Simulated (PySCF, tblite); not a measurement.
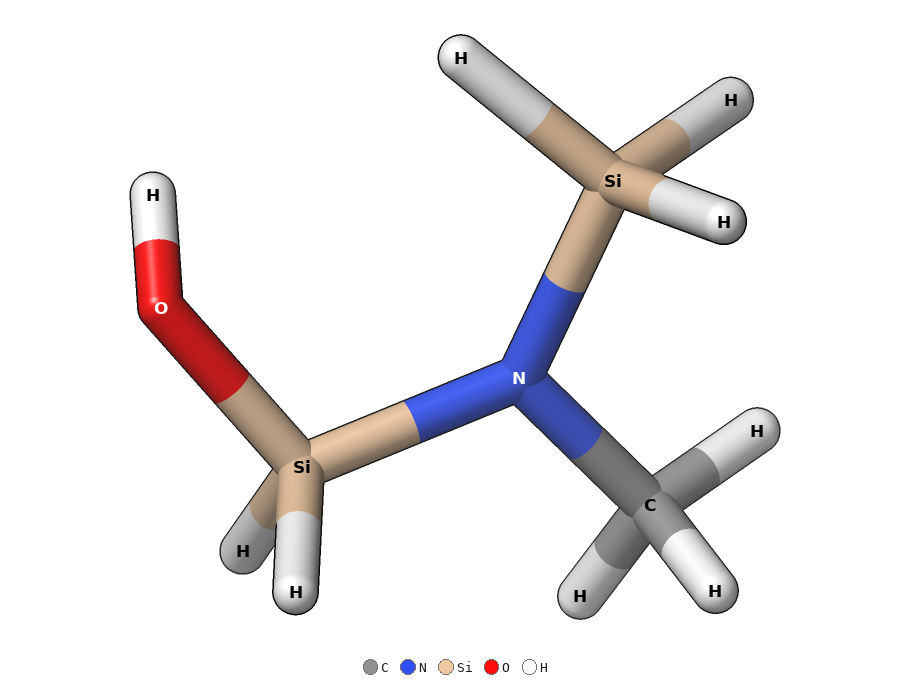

Every bond is drawn as one stick, whatever its order.

Computed geometry: GFN2-xTB optimisation. A GFN2-xTB frequency run at this geometry shows a minimum.

Describe the molecule.

It has 14 atoms: 1 carbon, 9 hydrogen, 1 nitrogen, 1 oxygen and 2 silicon (CH9NOSi2). As SMILES it reads `CN([SiH3])[SiH2]O`. It has no ring. Among its groups: Si–H bond, Si–O bond, Si–N bond. The point group is C1. Coordination, clear cases only: 1 C tetrahedral; 2 Si tetrahedral; 1 O bent.

More results for the same structure follow; atom numbers are the same in all pictures, views and colours differ.

## NMR shielding

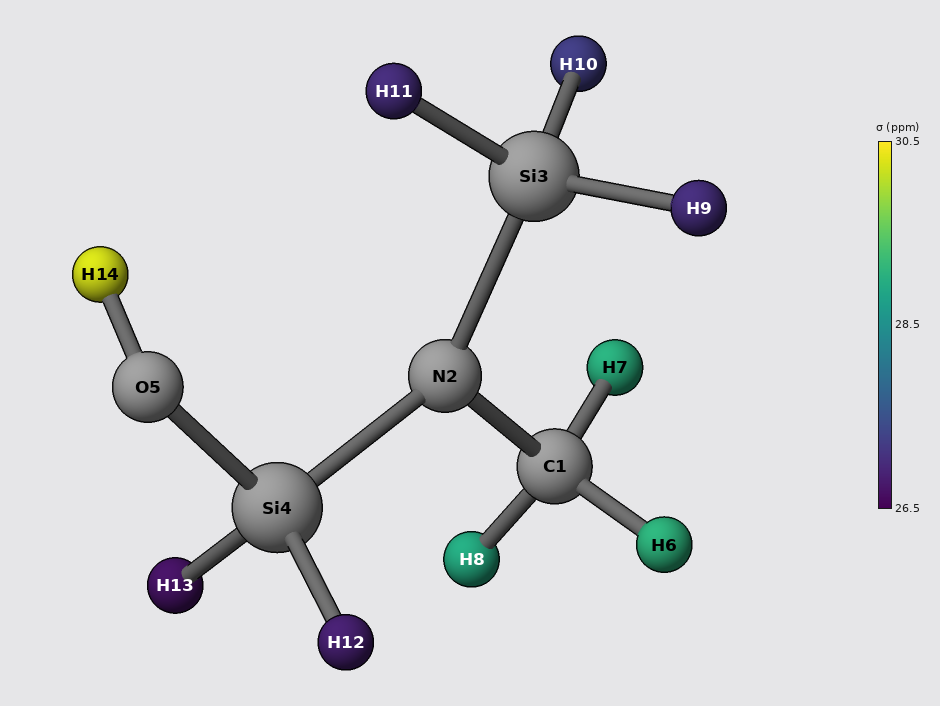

Atoms are coloured by their isotropic NMR shieldings (H only, the others grey). A GFN2-xTB frequency run at this geometry shows a minimum. Method: GIAO PBE0/pcSseg-1 NMR shielding, non-relativistic, gas phase (PySCF 2.14.0).

Which H atom is the most shielded (lowest chemical shift)?

H14 (30.26 ppm).

Which H atom is the least shielded (highest chemical shift)?

H13 (26.71 ppm).

How wide is the range of H shifts?

3.55 ppm.

List the isotropic NMR shieldings of the H atoms.

```json
{"atom": "H6", "σ (ppm)": "29.08"}
{"atom": "H7", "σ (ppm)": "29.05"}
{"atom": "H8", "σ (ppm)": "28.96"}
{"atom": "H9", "σ (ppm)": "27.04"}
{"atom": "H10", "σ (ppm)": "27.24"}
{"atom": "H11", "σ (ppm)": "27.02"}
{"atom": "H12", "σ (ppm)": "26.87"}
{"atom": "H13", "σ (ppm)": "26.71"}
{"atom": "H14", "σ (ppm)": "30.26"}
```

## Polarisability

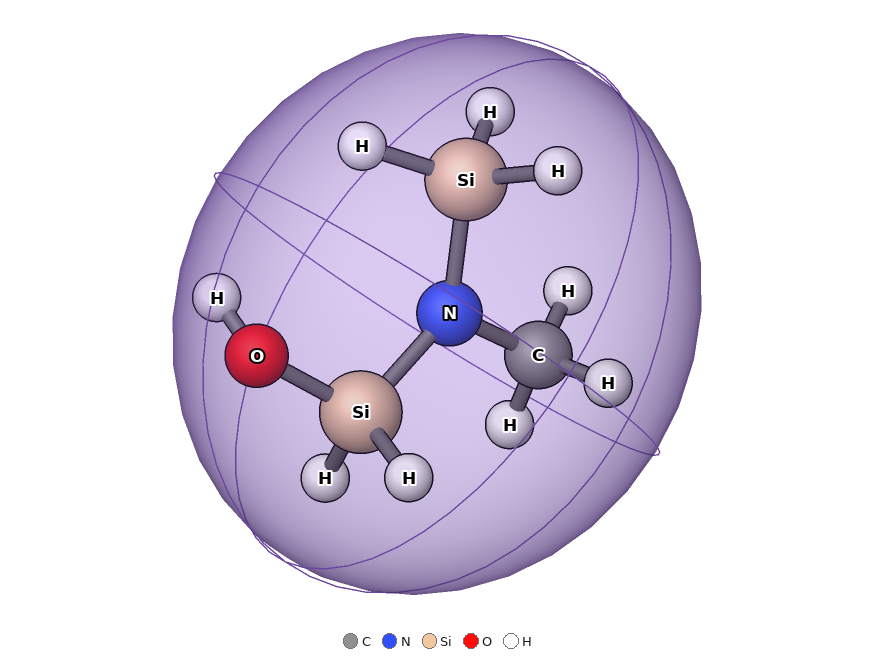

The ellipsoid shows the static dipole polarisability: its half-axes are proportional to the principal values. A GFN2-xTB frequency run at this geometry shows a minimum. Method: ωB97X-D/def2-SVPD (PySCF 2.14.0).

How large and how anisotropic is the polarisability?

Principal values 66.4, 76.5, 81.1 bohr³; mean 74.6 bohr³ (11.06 Å³); anisotropy 13.1 bohr³, so the longest axis is 1.22 times the shortest.

## Core levels

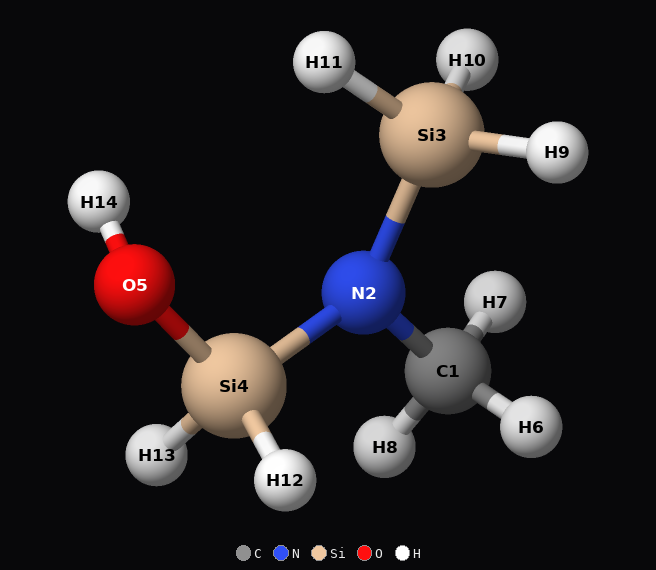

A GFN2-xTB frequency run at this geometry shows a minimum. Method: delta-SCF UKS SCAN, pcX-2 on the ionised atom, pcseg-1 elsewhere, spin-free X2C (PySCF 2.14.0).

Give the core-electron binding energies (to vacuum; p and d levels without spin–orbit splitting) of C1 1s, N2 1s, Si3 1s, Si3 2p, Si4 1s, Si4 2p, O5 1s.

| atom | level | binding energy (eV) |
| --- | --- | --- |
| C1 | 1s | 291.7 |
| N2 | 1s | 403.9 |
| Si3 | 1s | 1846.7 |
| Si3 | 2p | 107.1 |
| Si4 | 1s | 1847.2 |
| Si4 | 2p | 107.4 |
| O5 | 1s | 538.6 |

The geometry is semi-empirical. Around Si such bond lengths and angles can be off by a tenth of an ångström or more and by several degrees, and values that hang on the shape move with them.

Time and hardware (inputs of 14 atoms): wall time on one thread of Arm Neoverse V1. For example: PBE0/pcSseg-1 NMR shielding in PySCF, 14 s; TDDFT wB97X-D/def2-SVPD in PySCF, 25 s. The times give a sense of scale, and aren't a controlled comparison. The hosts were shared with other jobs, which can slow a run.
